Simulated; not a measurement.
The Cm⁺ ion; electrons: [Rn] 5f7 7s1 7p1 (high spin). Method: scalar-relativistic Kohn-Sham, PBE, spin-polarised, spherical densities, point nucleus; computed with the in-house radial solver.

```
Z 96
configuration [Rn] 5f7 7s1 7p1
relativity scalar-relativistic
functional pbe,pbe
spin polarised
nucleus point
c 137.035999084
```

Launched within a batch that task.json describes:
```bash
python run_ks.py task.json out
```

Wanted: the number of electrons inside radius r (solid) and the radial density 4πr²ρ (dashed).

The count levels off at 95 electrons. Half of them lie within 0.331 bohr, 90 % within 1.38 bohr and 99 % within 3.90 bohr. The radial density has minima at 0.0161, 0.0702 and 0.195 bohr, where the count stands at 1.8, 10.8 and 30.1; these part the shells that the density resolves.

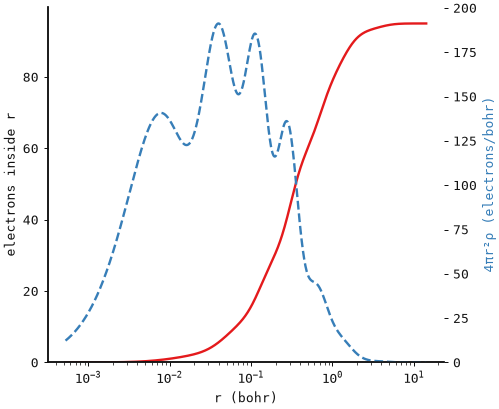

Timing: the run behind this needed 0.53 s of wall time on one thread of Arm Neoverse N1. The host was shared with other jobs, which can slow a run.
